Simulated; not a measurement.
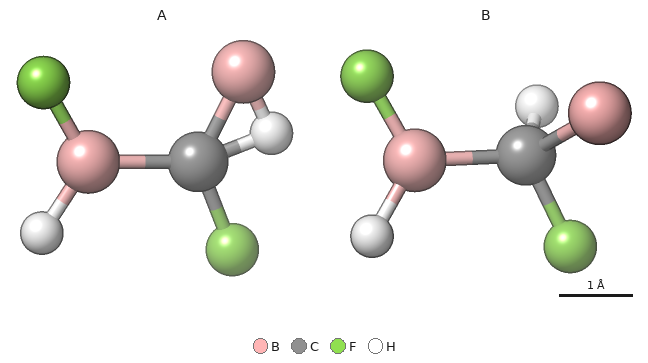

Two geometries of CH$_{2}$B$_{2}$F$_{2}$, drawn at one scale. One is the start of a relaxation, the other its converged end. The picture is a ball-and-stick view, seen at a tilt.

Theory: RKS PBE-D4/def2-SVP. Set-up: no spin polarisation; force threshold 0.02 eV/Å; at most 50 steps.

Question: Which one is relaxed?

Answer: Structure B is the relaxed one. The run was meant to prepare an end point of a later path (hydrogen shift) calculation, from a guessed geometry; whether the relaxed structure still is that end point isn't judged here. Over 18 geometry steps the energy falls by 110.1 kcal/mol. Largest force component: 15 eV/Å at the start, 0.016 eV/Å at the end. The largest move after the best rigid fit is that of an H atom, 1.19 Å. By element the largest moves are H 1.19 Å, B 1.12 Å, F 0.39 Å, C 0.12 Å. Some distances before and after: B–H 0.984 → 2.162 Å, B–C 1.395 → 1.600 Å, C–F 1.365 → 1.411 Å, B–H 1.171 → 1.215 Å. Bonds break: B–H (0.98 → 2.16 Å). Among the angles between lasting bonds that change: B–C–H 44.6° → 103.8°, B–C–H 158.3° → 109.7°, B–C–F 132.1° → 98.9°. The run took 42 s on 1 thread of Intel(R) Xeon(R) Platinum 8259CL CPU @ 2.50GHz (Skylake/Cascade Lake), on a shared host, peak memory 0.17 GiB.
